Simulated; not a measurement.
# The atoms of amorphous HfO₂

Amorphous HfO₂ at 8.75 g/cm³. 72 atoms were held at 3200 K for 0.7 ps with the machine-learned potential MACE-MP-0b2 and cooled to 300 K within 2.7 ps, which gives the atoms little time to settle. After that cell and atoms were relaxed with PBE, which took the density from 8.50 to 8.75 g/cm³. The frame is the periodic cell; solids at its faces reach over the edge.

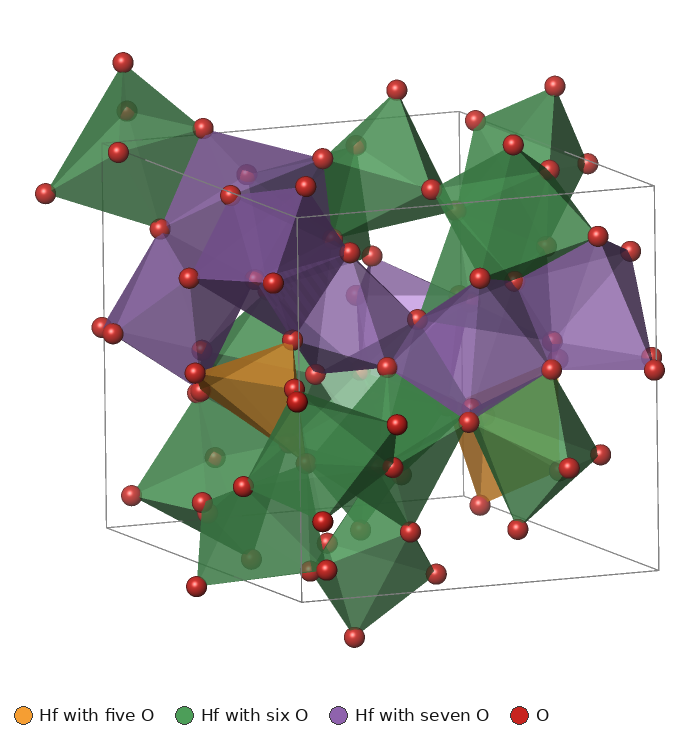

Each solid has a Hf atom inside and that atom's O neighbours at its corners; the colour tells how many there are. 15 of the 24 Hf atoms have six neighbours, 7 seven and 2 five. Of the 116 pairs of neighbouring polyhedra, 72 share a corner, 41 an edge and 3 a face.

Values given without a source come from calculations.

Run time: 9.2 min on 4 threads of Arm Neoverse V1, shared host (cell relaxation, PBE, HfO2, 72 atoms, k-mesh 1×1×1, cutoff 420 eV).
